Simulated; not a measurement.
# Where in k electrons pass: Σ5(210) grain boundary in fcc Ir, shift (0.5, 0.5)

Electrons pass Σ5(210) grain boundary in fcc Ir, shift (0.5, 0.5) along the stacking direction (PBE). Each point is one wave vector in the plane, which is kept on the way through; one spin is counted, at the Fermi level. The mesh has 18 × 18 points. Spin–orbit coupling is left out.

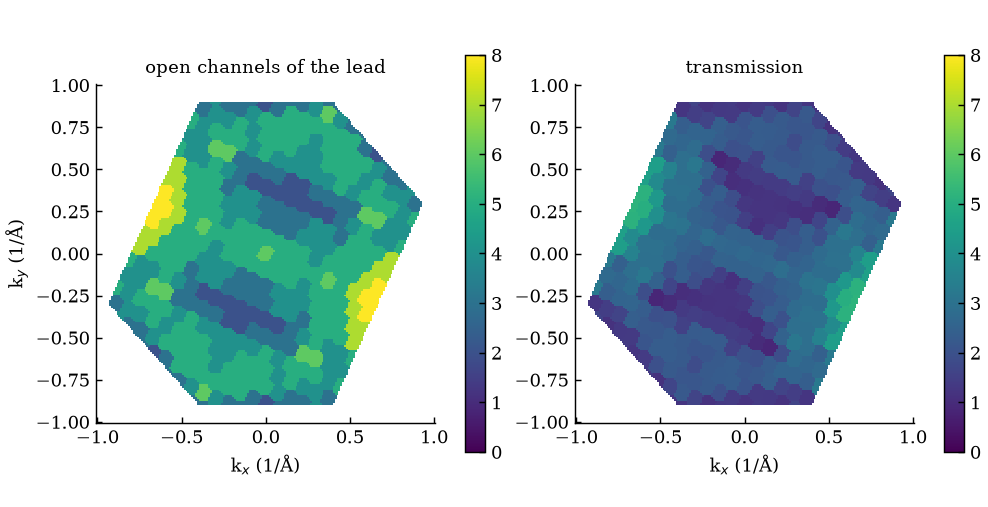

Averaged over the zone the lead offers 4.41 channels a cell and 2.3 pass, 52 %.

Values given without a source come from calculations.

The run (SCF and transmission, PBE, Ir, 48 atoms, k-mesh 7×7×1, cutoff 420 eV) took 26 min on 4 threads of Arm Neoverse V1, shared host.
